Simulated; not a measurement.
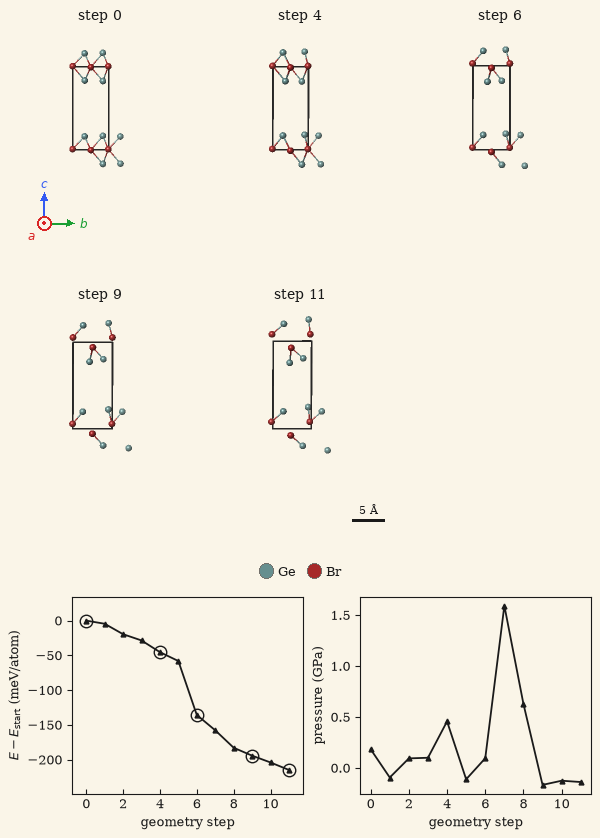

Frames of a relaxation of solid Ge₂Br (a generated structure, set up in P1) (coarse preliminary run), marked on the history of the run. A ball-and-stick model of the cell of the calculation, seen along the a axis.

Level of theory: DFT PBE, scalar-relativistic, plane waves, PAW.

Input
```yaml
crystal:
  lattice:
    - [1.6066239296, -2.8677311112, -0.0654514246]
    - [-4.9182831919, -2.9245489613, 0.0113473035]
    - [0.1562008211, -0.217248481, -13.2930967909]
  atoms:
    - { symbol: Ge, position: [0.4824568438, 0.8388257199, 0.1688740244] }
    - { symbol: Ge, position: [-0.0061952337, 0.3279247282, 0.16234765] }
    - { symbol: Ge, position: [0.5052075946, 0.8412300259, 0.8298450811] }
    - { symbol: Ge, position: [0.0093398208, 0.3318426149, 0.8347365935] }
    - { symbol: Br, position: [0.014158262, 0.991561845, 1.0076597346] }
    - { symbol: Br, position: [0.4950327124, 0.5019483994, 0.9965369164] }
basis:
  ecutwfc: 420
kpoints:
  mp_grid: { grid: [6, 4, 2] }
hamiltonian:
  xc: pbe
scf:
  occupations: { method: gaussian, width: 0.2 }
  lower_state_search: "off"
output:
  forces: true
  stress: true
  eigenvalues: true
relax:
  adjacent_minimum: "off"
  f_tol: 0.025
  max_steps: 60
  cell: { stress_tol: 0.25 }
```

Launched with:
```bash
dft run input.yaml --threads 1 --pin off --max-ram 2048MiB --backend cpu --events-out ev --progress --plain --runs-dir out
```

Describe the path.

Answer. The run was cut off at its time limit before the relaxation converged, so the last structure is only a point on the way. The largest move relative to the cell is that of Ge4, 1.31 Å along [−1 2 −2]. Largest moves by element: Ge 1.31 Å, Br 1.10 Å. The volume changes by +9.4 %, with a 3.288 → 3.174 Å (−3.5 %), b 5.722 → 6.144 Å (+7.4 %), c 13.296 → 14.034 Å (+5.5 %), α 90.2° → 89.5°, γ 88.5° → 89.8°. Near-neighbour distances that change, for instance: Ge4–Br5 3.019 → 5.383 Å, Ge1–Br6 2.987 → 5.338 Å, Ge2–Br6 2.895 → 4.443 Å, Ge3–Br5 3.083 → 4.446 Å. Near contacts open: Ge2–Br6 (2.89 → 4.44 Å). Among the angles between lasting bonds that change: Ge1–Br5–Ge2 71.1° → 60.7°, Ge3–Br6–Ge4 69.9° → 63.0°, Ge1–Br5–Ge2 69.2° → 62.6°. The space group stays P1 (No. 1). The energy falls by 215 meV per atom in 11 geometry steps. Largest force component: 0.29 eV/Å at the start, 0.18 eV/Å at the end. The pressure goes from 0.18 to −0.14 GPa. The run took 4.7 min on 1 thread of Arm Neoverse V2, on a shared host, peak memory 0.52 GiB. From step 0 to 4: Ge1 moves most (0.35 Å), volume −1.6 %, energy −45.3 meV per atom. From step 4 to 6: Ge4 moves most (0.34 Å), volume +5.1 %, energy −90.3 meV per atom. From step 6 to 9: Ge4 moves most (0.50 Å), volume +8.1 %, energy −58.6 meV per atom. From step 9 to 11: Br6 moves most (0.41 Å), volume −2.0 %, energy −20.6 meV per atom.
